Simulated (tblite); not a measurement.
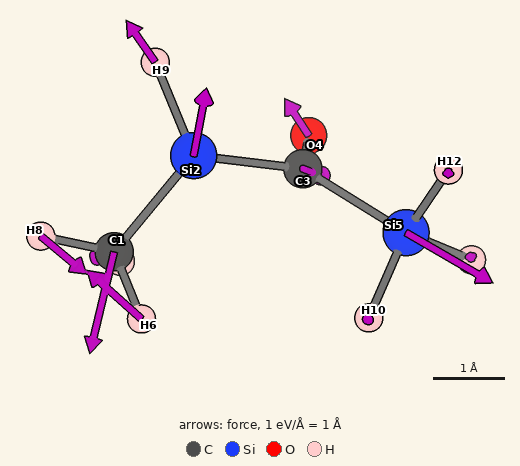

Starting geometry of C$_{2}$H$_{7}$OSi$_{2}$ (multiplicity 2) with the computed forces as purple arrows. Style: ball-and-stick. Shown face on.

Theory: GFN2-xTB geometry optimisation, gas phase (tblite 0.8.0). 

**What follows when this structure is relaxed?**

It isn't relaxed: the largest force vector, on C atoms, is 1.52 eV/Å. The final displacements have little in common with the starting forces (cosine between the two patterns 0.07). The largest move after the best rigid fit is that of the O atom, 1.56 Å. Largest moves by element: O 1.56 Å, H 1.22 Å, Si 0.82 Å, C 0.47 Å. Some distances before and after: C–Si 1.851 → 1.920 Å, C–Si 1.841 → 1.893 Å, C–H 1.124 → 1.086 Å, H–Si 1.433 → 1.457 Å. Bond angles that change, for instance: C–Si–C 106.9° → 124.9°, C–Si–H 113.1° → 119.9°, Si–C–Si 120.9° → 126.1°. Among other motions, groups turn about C–Si by about 50°. The energy falls by 66.9 kJ/mol in 86 geometry steps.

Timing: the GFN2-xTB geometry optimisation behind this (12 atoms in its input) took 0.38 s on one thread of Arm Neoverse V2, with a peak memory of 0.18 GiB. The host was shared with other jobs, which can slow a run.
